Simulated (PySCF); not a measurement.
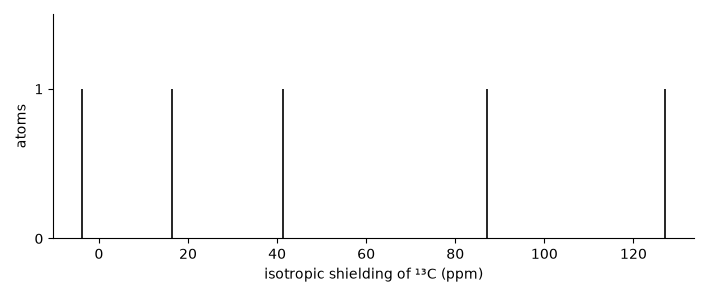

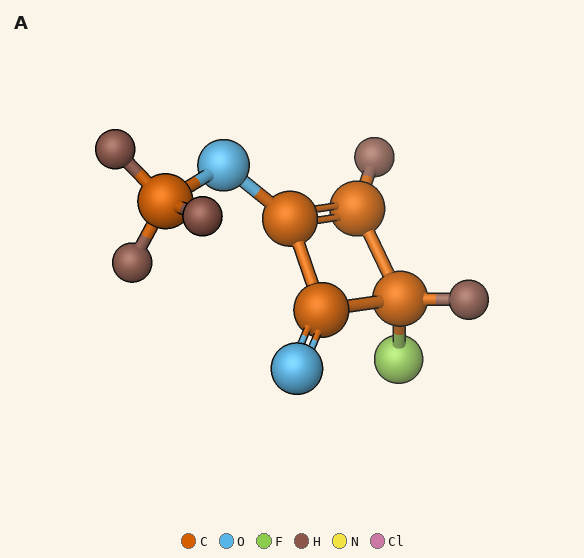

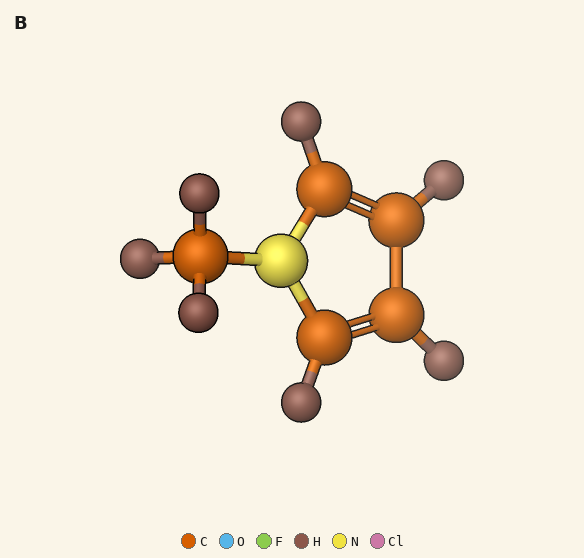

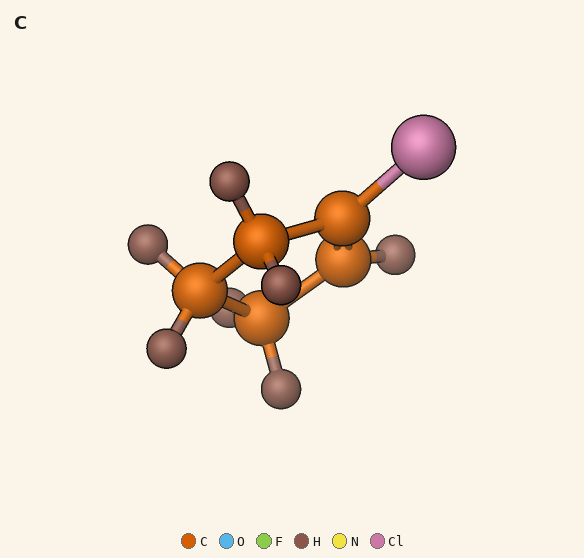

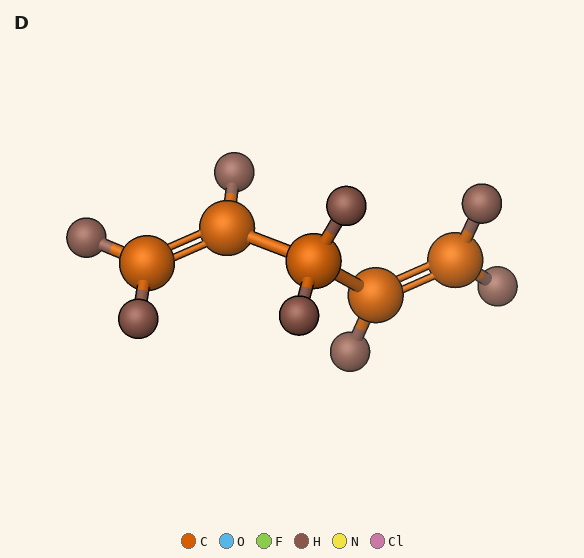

The sticks are computed shieldings of one of the molecules, for one fixed geometry (GFN2-xTB) with near-equal lines merged to their mean. Low shielding means a high chemical shift. Method: GIAO PBE0/pcSseg-1 NMR shielding, non-relativistic, gas phase (PySCF 2.14.0).

### Match the spectrum to a structure.

A, `COC1=C[C@H](F)C1=O`. Its 5 C atoms give lines at −3.7, 16.4, 41.3, 87.1, 127.0 ppm.

Timing: 4 timed runs behind this (PBE0/pcSseg-1 NMR shielding; inputs of 13 atoms) needed 9.5 to 18 s of wall time each, on one thread (processor not recorded).
